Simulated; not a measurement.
## Run report: BH$_{2}$F (charge +1), single-point calculation

System: BH$_{2}$F, charge +1, multiplicity 2.
Method: SVWN5/def2-TZVPP, UKS.

The geometry was optimised with r2SCAN/def2-SVP.

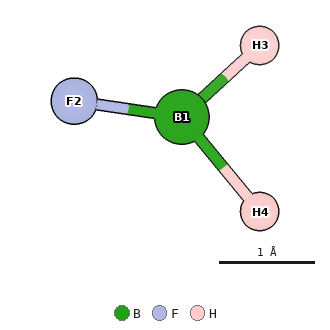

*The structure (ball-and-stick view, seen at a tilt; atoms are numbered from 1 in the order of the input).*

Bond lengths as drawn: B–F 1.24 Å and B–H 1.29 Å.

## Results in brief

- outcome: converged
- total energy: −124.605613 hartree
- basis functions: 90
- ⟨S²⟩: 0.752
- SCF solution under orbital rotations: stable
- hardware: 1 thread of Arm Neoverse V1, 112 GiB of memory available, shared host
- wall time: 0.74 s
- peak memory: 0.1 GiB

## Input
```yaml
crystal:
  periodic: [false, false, false]
  atoms:
    - {symbol: B, position_ang: [0.128456, -0.046021, 0.066342]}
    - {symbol: F, position_ang: [1.156314, -0.323833, 0.707100]}
    - {symbol: H, position_ang: [-1.071480, -0.516852, 0.044809]}
    - {symbol: H, position_ang: [-0.157691, 0.826506, -0.838551]}
basis:
  gaussian: {orbitals: def2-TZVPP}
total_charge: 1
magnetization: {spin_polarized: true, initial_magnetization: 1}
hamiltonian: {xc: {name: SVWN5}}
```

Run as:
```bash
dft run job.yaml --threads 1 --pin off --max-ram 3480MiB --events-out events.jsonl --progress --plain --runs-dir runs
```

## Log
```
Functional definition: SVWN5
  name "SVWN5"
  exchange = slater_x
  correlation = vwn5_c
443 factors; their error is unknown
mean field evaluation 1: about -3378.4207 eV, gradient 6.7e1 eV
mean field evaluation 2: about -3265.9303 eV, gradient 1.7e2 eV
mean field evaluation 4: about -3390.3901 eV, gradient 8.7e0 eV
mean field evaluation 8: about -3390.6913 eV, gradient 2.1e-1 eV
mean field evaluation 16: about -3390.6914 eV, gradient 1.1e-5 eV
mean field -3390.69144630 eV, -124.6056123585 hartree, gradient 1.1e-5 eV, S^2 0.751780; 0 other end points of the search recorded, 0 dependent functions left out
reference -3390.69146994 eV, -124.6056132270 hartree; 8, 7 occupied and 82, 83 virtual orbitals, 443 factors
Total energy: -3390.69146994 eV, -124.6056132270 hartree
```
